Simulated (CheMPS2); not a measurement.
# HNO3 (nitric acid): DMRG/STO-6G

Aim: the energy change on altering one bond length of HNO3 (nitric acid) at DMRG/STO-6G, from 2 runs. 

The calculation is run with CheMPS2 1.8.12.

3 further runs of the same task are left out: 3 that didn't finish.

### 1 The molecule

HNO3: 5 atoms, total charge 0, spin state singlet. SMILES: `O=[N+]([O-])O`. The shape is that of a GFN2-xTB optimisation. This is one conformer, not always the lowest.

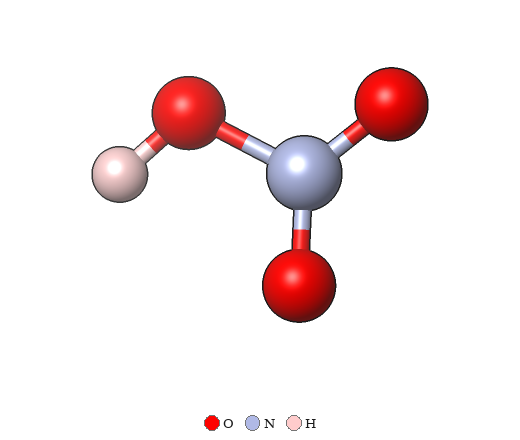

Viewed from a chosen angle; oxygen red, nitrogen light blue, hydrogen pink.

### 2 The energy at DMRG/STO-6G

File prepare.py:

```python
from pyscf import ao2mo, cc, dft, gto, mcscf, mp, scf
from pyscf.tools import fcidump

mol = gto.M(atom="""
O      1.318740    -0.318760     0.748000
N      0.260500    -0.302640     0.238440
O     -0.568430    -1.146740     0.163380
O     -0.063720     0.904390    -0.372480
H     -0.947090     0.863740    -0.777330
""", basis="sto-6g", charge=0, verbose=3)
print("nao                            = %d" % (mol.nao))
mf = scf.RHF(mol)
mf.conv_tol = 1e-10
mf.max_cycle = 200
mf.kernel()
if not mf.converged:
    mf = mf.newton().run(mf.mo_coeff, mf.mo_occ)
print("E(SCF)                         = %.10f" % (mf.e_tot))
ref = mf
pt = mp.MP2(ref, frozen=4).run()
mycc = cc.CCSD(ref, frozen=4)
mycc.max_cycle = 150
mycc.kernel()
print(f"MP2 total energy               = {pt.e_tot:.10f}")
if mycc.converged:
    print("E(CCSD)                        = %.10f" % (mycc.e_tot))
    print("CCSD(T) total energy           = %.10f" % (mycc.e_tot + mycc.ccsd_t()))
    print(f"T1 diagnostic                  = {mycc.get_t1_diagnostic():.4f}")
ks = dft.RKS(mol, xc="hse06").set(conv_tol=1e-9, verbose=3).run()
if ks.converged:
    print("E(HSE06)                       = %.8f" % (ks.e_tot))
ks = dft.RKS(mol, xc="wb97x").set(conv_tol=1e-9, verbose=3).run()
if ks.converged:
    print(f"E(wB97X)                       = {ks.e_tot:.8f}")
ks = dft.RKS(mol, xc="m06l").set(conv_tol=1e-9, verbose=3).run()
if ks.converged:
    print("E(M06-L)                       = %.8f" % (ks.e_tot))
ks = dft.RKS(mol, xc="pbe0").set(conv_tol=1e-9, verbose=3).run()
if ks.converged:
    print("E(PBE0)                        = %.8f" % (ks.e_tot))
occ_no, mo = mcscf.addons.make_natural_orbitals(cc.CCSD(mf, frozen=4).run())
mf.mo_coeff = mo
cas = mcscf.CASCI(mf, 17, 24)
h1, ecore = cas.get_h1eff()
fcidump.from_integrals("FCIDUMP", h1, cas.get_h2eff(), 17, 24, nuc=ecore, ms=0)
```

File chemps2.input:

```
FCIDUMP = FCIDUMP
GROUP = 0
MULTIPLICITY = 1
NELECTRONS = 24
IRREP = 0
EXCITATION = 0
SWEEP_STATES = 225, 300, 300
SWEEP_ENERGY_CONV = 1e-04, 1e-04, 1e-06
SWEEP_MAX_SWEEPS = 2, 4, 6
SWEEP_NOISE_PREFAC = 0.05, 0.005, 0.0
SWEEP_DVDSON_RTOL = 3e-05, 3e-05, 3e-06
NOCC = 0
NACT = 17
NVIR = 0
MOLCAS_FIEDLER = TRUE
PRINT_CORR = TRUE
TMP_FOLDER = .
```

Launch:

```console
$ python prepare.py && chemps2 --file=chemps2.input
```

Output:

```text
$ python prepare.py
nao                            = 21
converged SCF energy = -278.285966189298
E(SCF)                         = -278.2859661893
E(RMP2) = -278.507341649744  E_corr = -0.221375460446541
E(SCS-RMP2) = -278.508974278816  E_corr = -0.223008089517891
E(CCSD) = -278.5277799081292  E_corr = -0.2418137188314164
MP2 total energy               = -278.5073416497
E(CCSD)                        = -278.5277799081
CCSD(T) correction = -0.0157103837336747
CCSD(T) total energy           = -278.5434902919
T1 diagnostic                  = 0.0173
converged SCF energy = -279.404253889288
E(HSE06)                       = -279.40425389
converged SCF energy = -279.596949589118
E(wB97X)                       = -279.59694959
converged SCF energy = -279.726517443949
E(M06-L)                       = -279.72651744
converged SCF energy = -279.387169455832
E(PBE0)                        = -279.38716946
E(CCSD) = -278.5277799081292  E_corr = -0.2418137188314164

$ chemps2 --file=chemps2.input

Running chemps2 version 1.8.12 () with the following options:

   FCIDUMP            = FCIDUMP
   GROUP              = c1
   MULTIPLICITY       = 1
   NELECTRONS         = 24
   IRREP              = A
   EXCITATION         = 0
   SWEEP_STATES       = [ 225 ; 300 ; 300 ]
   SWEEP_ENERGY_CONV  = [ 0.0001 ; 0.0001 ; 1e-06 ]
   SWEEP_MAX_SWEEPS   = [ 2 ; 4 ; 6 ]
   SWEEP_NOISE_PREFAC = [ 0.05 ; 0.005 ; 0 ]
   SWEEP_DVDSON_RTOL  = [ 3e-05 ; 3e-05 ; 3e-06 ]
   NOCC               = [ 0 ]
   NACT               = [ 17 ]
   NVIR               = [ 0 ]
   MOLCAS_2RDM        =
   MOLCAS_3RDM        =
   MOLCAS_F4RDM       =
   MOLCAS_FOCK        =
   MOLCAS_FIEDLER     = TRUE
   MOLCAS_MPS         = FALSE
   MOLCAS_STATE_AVG   = FALSE
   PRINT_CORR         = TRUE
   TMP_FOLDER         = .

CheMPS2::Hamiltonian : Reading FCIDUMP file FCIDUMP
CheMPS2::Hamiltonian : Finished reading FCIDUMP file FCIDUMP
   EdmistonRuedenberg::FiedlerGlobal : Cost function at start = 433.947335625645
   EdmistonRuedenberg::FiedlerGlobal : Cost function at end   = 210.304605199936
   EdmistonRuedenberg::FiedlerGlobal : Reordering = [ 11, 12, 7, 1, 0, 5, 4, 14, 16, 6, 9, 10, 13, 8, 2, 3, 15 ].

   CheMPS2: a spin-adapted implementation of DMRG for ab initio quantum chemistry

   Stats: nIt(DAVIDSON) = 20
Energy at sites (15, 16) is -264.396563859608
   Stats: nIt(DAVIDSON) = 20
Energy at sites (14, 15) is -269.34901336673
   Stats: nIt(DAVIDSON) = 38
Energy at sites (13, 14) is -273.154342373321
   Stats: nIt(DAVIDSON) = 109
Energy at sites (12, 13) is -274.280948412403
   Stats: nIt(DAVIDSON) = 294
Energy at sites (11, 12) is -275.673378230584
   Stats: nIt(DAVIDSON) = 53
Energy at sites (10, 11) is -276.484036586105
   Stats: nIt(DAVIDSON) = 43
Energy at sites (9, 10) is -276.919358664702
   Stats: nIt(DAVIDSON) = 23
Energy at sites (8, 9) is -277.126666935917
   Stats: nIt(DAVIDSON) = 17
Energy at sites (7, 8) is -277.700366299899
   Stats: nIt(DAVIDSON) = 15
Energy at sites (6, 7) is -277.792635086003
   Stats: nIt(DAVIDSON) = 17
Energy at sites (5, 6) is -277.851031552553
   Stats: nIt(DAVIDSON) = 21
Energy at sites (4, 5) is -278.180549628652
   Stats: nIt(DAVIDSON) = 4
Energy at sites (3, 4) is -278.180543763011
   Stats: nIt(DAVIDSON) = 1
Energy at sites (2, 3) is -278.180543763011
   Stats: nIt(DAVIDSON) = 1
Energy at sites (1, 2) is -278.18054376301
******************************************************************
***  Information on left sweep 0 of instruction 0:
***     Elapsed wall time        = 87.17766 seconds
***     Minimum energy           = -278.180549628652
***     Maximum discarded weight = 0
******************************************************************
   Stats: nIt(DAVIDSON) = 1
Energy at sites (0, 1) is -278.18054376301
   Stats: nIt(DAVIDSON) = 1
Energy at sites (1, 2) is -278.18054376301
   Stats: nIt(DAVIDSON) = 1
Energy at sites (2, 3) is -278.18054376301
   Stats: nIt(DAVIDSON) = 1
Energy at sites (3, 4) is -278.18054376301
   Stats: nIt(DAVIDSON) = 5
Energy at sites (4, 5) is -278.180549628648
   Stats: nIt(DAVIDSON) = 13
Energy at sites (5, 6) is -278.198793347238
   Stats: nIt(DAVIDSON) = 17
Energy at sites (6, 7) is -278.384024215204
   Stats: nIt(DAVIDSON) = 15
Energy at sites (7, 8) is -278.488056194103
   Stats: nIt(DAVIDSON) = 12
Energy at sites (8, 9) is -278.490963877202
   Stats: nIt(DAVIDSON) = 14
Energy at sites (9, 10) is -278.508600206614
   Stats: nIt(DAVIDSON) = 14
Energy at sites (10, 11) is -278.536834936486
   Stats: nIt(DAVIDSON) = 12
Energy at sites (11, 12) is -278.544033413555
   Stats: nIt(DAVIDSON) = 3
Energy at sites (12, 13) is -278.544032260689
   Stats: nIt(DAVIDSON) = 1
Energy at sites (13, 14) is -278.544032260689
   Stats: nIt(DAVIDSON) = 1
Energy at sites (14, 15) is -278.544032260689
******************************************************************
***  Information on right sweep 0 of instruction 0:
***     Elapsed wall time        = 26.039215 seconds
***     Minimum energy           = -278.544033413555
***     Maximum discarded weight = 3.82183081182583e-06
***     Energy difference with respect to previous leftright sweep = 278.544032260689
******************************************************************
[... 15 site updates ...]
******************************************************************
***  Information on left sweep 1 of instruction 0:
***     Elapsed wall time        = 16.451718 seconds
***     Minimum energy           = -278.545490976865
***     Maximum discarded weight = 1.21973005781275e-05
******************************************************************
[... 15 site updates ...]
******************************************************************
***  Information on right sweep 1 of instruction 0:
***     Elapsed wall time        = 12.847352 seconds
***     Minimum energy           = -278.545565285072
***     Maximum discarded weight = 1.23878040900637e-05
***     Energy difference with respect to previous leftright sweep = 0.00150755584775197
******************************************************************
***  Information on completed instruction 0:
***     The reduced virtual dimension DSU(2)               = 225
***     The total number of reduced MPS variables          = 160966
***     Minimum energy encountered during all instructions = -278.545565285072
***     Minimum energy encountered during the last sweep   = -278.545565285072
***     Maximum discarded weight during the last sweep     = 1.23878040900637e-05
******************************************************************
[... 15 site updates ...]
******************************************************************
***  Information on left sweep 0 of instruction 1:
***     Elapsed wall time        = 17.844848 seconds
***     Minimum energy           = -278.545682045498
***     Maximum discarded weight = 5.23956706624203e-06
******************************************************************
[... 15 site updates ...]
******************************************************************
***  Information on right sweep 0 of instruction 1:
***     Elapsed wall time        = 20.19462 seconds
***     Minimum energy           = -278.545705290274
***     Maximum discarded weight = 6.9072937550423e-06
***     Energy difference with respect to previous leftright sweep = 0.000139977356184318
******************************************************************
[... 15 site updates ...]
******************************************************************
***  Information on left sweep 1 of instruction 1:
***     Elapsed wall time        = 19.609816 seconds
***     Minimum energy           = -278.545710605204
***     Maximum discarded weight = 7.02332176532482e-06
******************************************************************
[... 15 site updates ...]
******************************************************************
***  Information on right sweep 1 of instruction 1:
***     Elapsed wall time        = 20.009368 seconds
***     Minimum energy           = -278.545711183975
***     Maximum discarded weight = 7.02018359432729e-06
***     Energy difference with respect to previous leftright sweep = 1.2712576449303e-06
******************************************************************
***  Information on completed instruction 1:
***     The reduced virtual dimension DSU(2)               = 300
***     The total number of reduced MPS variables          = 260152
***     Minimum energy encountered during all instructions = -278.545711183975
***     Minimum energy encountered during the last sweep   = -278.545711183975
***     Maximum discarded weight during the last sweep     = 7.02018359432729e-06
******************************************************************
[... 15 site updates ...]
******************************************************************
***  Information on left sweep 0 of instruction 2:
***     Elapsed wall time        = 30.005973 seconds
***     Minimum energy           = -278.545711496829
***     Maximum discarded weight = 7.06067253677681e-06
******************************************************************
[... 15 site updates ...]
******************************************************************
***  Information on right sweep 0 of instruction 2:
***     Elapsed wall time        = 29.107797 seconds
***     Minimum energy           = -278.545711659557
***     Maximum discarded weight = 7.07797745216859e-06
***     Energy difference with respect to previous leftright sweep = 2.04037633011467e-07
******************************************************************
***  Information on completed instruction 2:
***     The reduced virtual dimension DSU(2)               = 300
***     The total number of reduced MPS variables          = 260152
***     Minimum energy encountered during all instructions = -278.545711659557
***     Minimum energy encountered during the last sweep   = -278.545711659557
***     Maximum discarded weight during the last sweep     = 7.07797745216859e-06
******************************************************************
********************************************
***  2-RDM and Correlations calculation  ***
********************************************
   N(N-1)                     = 552
   Double trace of DMRG 2-RDM = 552.000000000001
   Econst + 0.5 * trace(2DM-A * Ham) = -278.545681269187
   NOON of irrep A = [ 1.99802292012828 , 1.99787547100027 , 1.99729511429945 , 1.9884349230605 , 1.98679581100485 , 1.98421224354979 , 1.98225722055061 , 1.9737136283921 , 1.96943124722761 , 1.96726634147177 , 1.95123793811076 , 1.87121946148719 , 0.169755288736962 , 0.0682297377046131 , 0.0393731486227582 , 0.0286943841457925 , 0.0261851205067155 ].
   Single-orbital entropies (Hamiltonian index order is used!) = [ 0.013975363233284 , 0.0148041335312592 , 0.0167528239743098 , 0.069424530741073 , 0.084998174800387 , 0.086078657273957 , 0.0948395098140232 , 0.144337790379212 , 0.118344392875956 , 0.161181483773241 , 0.190704630843055 , 0.342336361534143 , 0.452483128818711 , 0.255340899541968 , 0.184021531481837 , 0.110038144218747 , 0.134784474931394 ].
   Idistance(0) = 1.87180611110406
   Idistance(1) = 6.87427792453886
   Idistance(2) = 47.2464008511658
***************************************************
***  Timing information 2-RDM and Correlations  ***
***************************************************
***     Elapsed wall time        = 5.37122 seconds
***************************************************
--------------------------------------------------------
Spin correlation function = 4 * ( < S_i^z S_j^z > - < S_i^z > * < S_j^z > )
Hamiltonian index order is used!

   Columns 1 to 8

    0.001294   -0.000388   -0.000015   -0.000005   -0.000021   -0.000033   -0.000051   -0.000021
   -0.000388    0.001373   -0.000006   -0.000007   -0.000036   -0.000048   -0.000154   -0.000039
   -0.000015   -0.000006    0.001269   -0.000011   -0.000066   -0.000070   -0.000185   -0.000008
[... 13 lines of this table left out ...]
   -0.000012    0.000074   -0.000130    0.000024   -0.001003   -0.000362   -0.000548    0.001065

   Columns 9 to 16

   -0.000016   -0.000049   -0.000036   -0.000117   -0.000483   -0.000038    0.000005   -0.000014
   -0.000011   -0.000059   -0.000069   -0.000325   -0.000170   -0.000112   -0.000023   -0.000000
   -0.000122   -0.000072   -0.000196   -0.000023   -0.000054   -0.000189   -0.000039   -0.000083
[... 13 lines of this table left out ...]
   -0.001410   -0.006833   -0.003960    0.000477   -0.002650   -0.002355   -0.002382   -0.000841

   Columns 17 to 17

   -0.000012
    0.000074
   -0.000130
    0.000024
   -0.001003
   -0.000362
   -0.000548
    0.001065
   -0.001410
   -0.006833
   -0.003960
    0.000477
   -0.002650
   -0.002355
   -0.002382
   -0.000841
    0.020847

--------------------------------------------------------
Spin-flip correlation function = < S_i^+ S_j^- > + < S_i^- S_j^+ >
Hamiltonian index order is used!

   Columns 1 to 8

    0.001294   -0.000388   -0.000015   -0.000005   -0.000021   -0.000033   -0.000051   -0.000021
   -0.000388    0.001373   -0.000006   -0.000007   -0.000036   -0.000048   -0.000154   -0.000039
   -0.000015   -0.000006    0.001269   -0.000011   -0.000066   -0.000070   -0.000185   -0.000008
[... 13 lines of this table left out ...]
   -0.000012    0.000074   -0.000130    0.000024   -0.001003   -0.000362   -0.000548    0.001065

   Columns 9 to 16

   -0.000016   -0.000049   -0.000036   -0.000117   -0.000483   -0.000038    0.000005   -0.000014
   -0.000011   -0.000059   -0.000069   -0.000325   -0.000170   -0.000112   -0.000023   -0.000000
   -0.000122   -0.000072   -0.000196   -0.000023   -0.000054   -0.000189   -0.000039   -0.000083
[... 13 lines of this table left out ...]
   -0.001410   -0.006833   -0.003960    0.000477   -0.002650   -0.002355   -0.002382   -0.000841

   Columns 17 to 17

   -0.000012
    0.000074
   -0.000130
    0.000024
   -0.001003
   -0.000362
   -0.000548
    0.001065
   -0.001410
   -0.006833
   -0.003960
    0.000477
   -0.002650
   -0.002355
   -0.002382
   -0.000841
    0.020847

--------------------------------------------------------
Density correlation function = < n_i n_j > - < n_i > * < n_j >
Hamiltonian index order is used!

   Columns 1 to 8

    0.002713    0.000388    0.000016    0.000004    0.000074    0.000063    0.000062    0.000075
    0.000388    0.002919    0.000006    0.000028    0.000050    0.000086    0.000149    0.000068
    0.000016    0.000006    0.004258    0.000160    0.000063    0.000070    0.000213    0.000100
[... 13 lines of this table left out ...]
   -0.000833   -0.001266   -0.000388   -0.000194   -0.003570   -0.003642   -0.005788   -0.006249

   Columns 9 to 16

    0.000020    0.000059    0.000032    0.000398   -0.001099   -0.000331   -0.001537   -0.000104
    0.000022    0.000095    0.000071    0.000278   -0.001331   -0.000359   -0.001088   -0.000117
    0.000170    0.000103    0.000239    0.000080   -0.000360   -0.002334   -0.000171   -0.002225
[... 13 lines of this table left out ...]
   -0.003986   -0.015252   -0.006075   -0.005227    0.010889    0.004419    0.004840    0.001094

   Columns 17 to 17

   -0.000833
   -0.001266
   -0.000388
   -0.000194
   -0.003570
   -0.003642
   -0.005788
   -0.006249
   -0.003986
   -0.015252
   -0.006075
   -0.005227
    0.010889
    0.004419
    0.004840
    0.001094
    0.031229

--------------------------------------------------------
Singlet diradical correlation function = < d_i,up d_j,down > + < d_i,down d_j,up > - < d_i,up > * < d_j,down > - < d_i,down > * < d_j,up >
Hamiltonian index order is used!

   Columns 1 to 8

   -0.000001    0.000388    0.000016    0.000006    0.000049    0.000049    0.000058    0.000050
    0.000388   -0.000001    0.000006    0.000018    0.000045    0.000069    0.000154    0.000057
    0.000016    0.000006   -0.000001    0.000083    0.000066    0.000072    0.000201    0.000055
[... 13 lines of this table left out ...]
    0.000250    0.000373    0.000198    0.000067    0.001653    0.001453    0.002353    0.002260

   Columns 9 to 16

    0.000018    0.000058    0.000040    0.000320    0.000519    0.000138    0.000406    0.000043
    0.000017    0.000079    0.000075    0.000359    0.000322    0.000173    0.000250    0.000035
    0.000152    0.000088    0.000238    0.000046    0.000175    0.000479    0.000083    0.000332
[... 13 lines of this table left out ...]
    0.001962    0.008252    0.004660    0.002127    0.005834    0.003258    0.003430    0.000947

   Columns 17 to 17

    0.000250
    0.000373
    0.000198
    0.000067
    0.001653
    0.001453
    0.002353
    0.002260
    0.001962
    0.008252
    0.004660
    0.002127
    0.005834
    0.003258
    0.003430
    0.000947
   -0.000217

--------------------------------------------------------
Two-orbital mutual information = 0.5 * ( s1(i) + s1(j) - s2(i,j) ) * ( 1 - delta(i,j) )
Hamiltonian index order is used!

   Columns 1 to 8

    0           0.001424    0.000033    0.000045    0.000205    0.000167    0.000339    0.000330
    0.001424    0           0.000008    0.000061    0.000146    0.000260    0.000567    0.000374
    0.000033    0.000008    0           0.000281    0.000235    0.000219    0.000427    0.000074
[... 13 lines of this table left out ...]
    0.001039    0.001785    0.000320    0.000032    0.003185    0.003191    0.006678    0.006580

   Columns 9 to 16

    0.000030    0.000310    0.000061    0.000893    0.001351    0.000214    0.002091    0.000058
    0.000034    0.000302    0.000238    0.000903    0.001253    0.000237    0.001293    0.000062
    0.000539    0.000136    0.000978    0.000029    0.000209    0.002721    0.000080    0.002973
[... 13 lines of this table left out ...]
    0.003449    0.022607    0.007730    0.004407    0.009903    0.004155    0.005048    0.001841

   Columns 17 to 17

    0.001039
    0.001785
    0.000320
    0.000032
    0.003185
    0.003191
    0.006678
    0.006580
    0.003449
    0.022607
    0.007730
    0.004407
    0.009903
    0.004155
    0.005048
    0.001841
    0

--------------------------------------------------------
```

It took 5 min on 1 thread of Arm Neoverse V2, shared host; peak memory 0.2 GiB.

(Part 1 of 2 ends here.)
